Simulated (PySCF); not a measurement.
# AlF₃H₂S: what the fields show

Input

```
{"job": {"kind": "inter", "xc": "wB97M-D3(BJ)", "basis": "def2-TZVPD", "pairs": false}, "charge": 0, "multiplicity": 1, "parts": [{"atoms": "0-3", "charge": 0, "multiplicity": 1}, {"atoms": "4-6", "charge": 0, "multiplicity": 1}]}
F     -0.472795    -0.042703    -1.449233
Al    -0.307132     0.098551     0.205967
F      0.177084    -1.252602     1.068556
F      0.105691     1.598435     0.830173
S     -2.667300     0.078361     0.921451
H     -2.405606    -0.615712     2.055099
H     -2.598047     1.277992     1.547147
```

Command:

```sh
OMP_NUM_THREADS=1 python cluster_run.py task.json out
```

Geometry: PBE0-D3(BJ)/def2-SVPD.

Computed with wB97M-D3(BJ)/def2-TZVPD, SCF density, gas phase in PySCF.

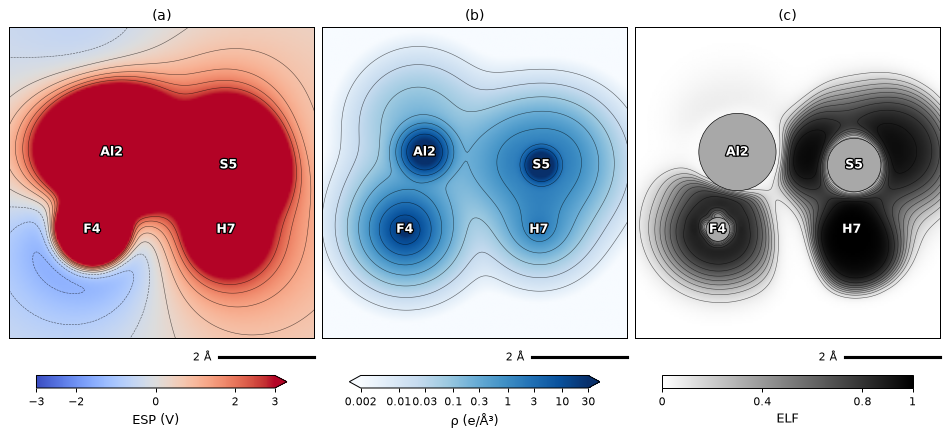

Figure 1. (a) electrostatic potential; (b) electron density; (c) ELF on the plane of atoms Al2, S5 and H7. Grey discs cover the atomic cores in the ELF map.

**Read the bonding off the picture.**

The plane passes through Al, F, S and H nuclei.
Al–F (1.68 Å): ρ is about 0.86 e/Å³ halfway; the ELF peaks at about 0.85 in the valence shell of F, 0.6 Å from its nucleus, and is about 0.35 at the midpoint.
Al–S (2.47 Å): ρ is about 0.41 e/Å³ halfway; the ELF peaks at about 0.95 between the atoms, as expected for a shared but strongly polarised pair.
S–H (1.35 Å): the density is about 1.5 e/Å³ at the midpoint; the ELF climbs to about 1 towards the hydrogen, as it does in any bond to H.
The ELF also peaks beside F4 and S5, away from the bonds: lone-pair regions.
In this plane, outside the dense part of the molecule, the potential is most negative (−1.5 V) near F4.

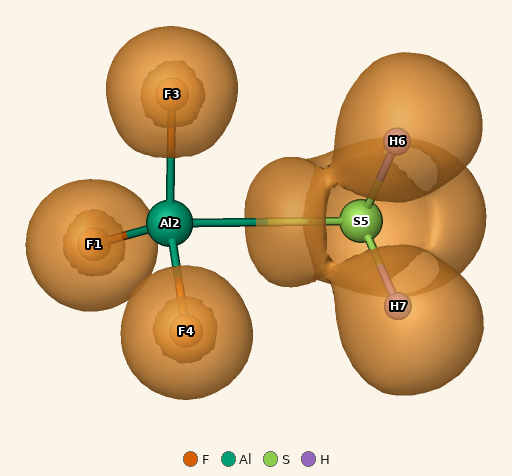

Figure 2. Isosurface of the ELF at 0.75 (orange), seen across its widest extent. Core shells and regions of very low density are left out.

**Identify the bonds, lone pairs and shells in this picture.**

At this value the surface marks out three regions wrapped around F (the valence shell of each) and one joined region spread over several atoms (H, S), in which their bonds and any lone pairs are merged.


Al–F (1.67 Å): the ELF peaks at about 0.85 in the valence shell of F, 0.6 Å from its nucleus, and is about 0.40 at the midpoint.

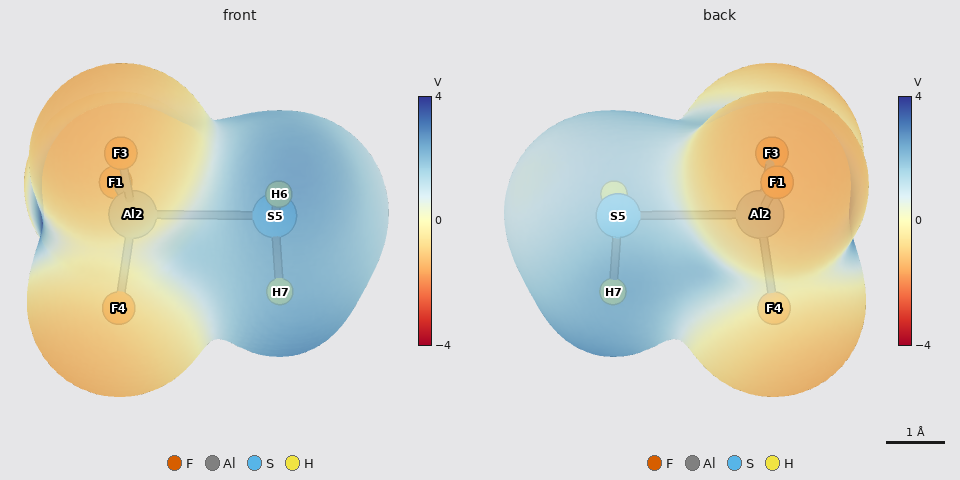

Figure 3. The molecular electrostatic potential painted on the density surface at 0.002 e/bohr³, seen from the front and from behind; red is negative and blue positive.

**Where is the surface potential most negative and most positive?**

The most negative region (about −1.4 V) lies over F1, the most positive (about +3.2 V) over Al2.

Run time: the PySCF run behind this (7 atoms in its input) needed 49 s of wall time on one thread of Arm Neoverse V2, with a peak memory of 0.91 GiB. The host was shared with other jobs.
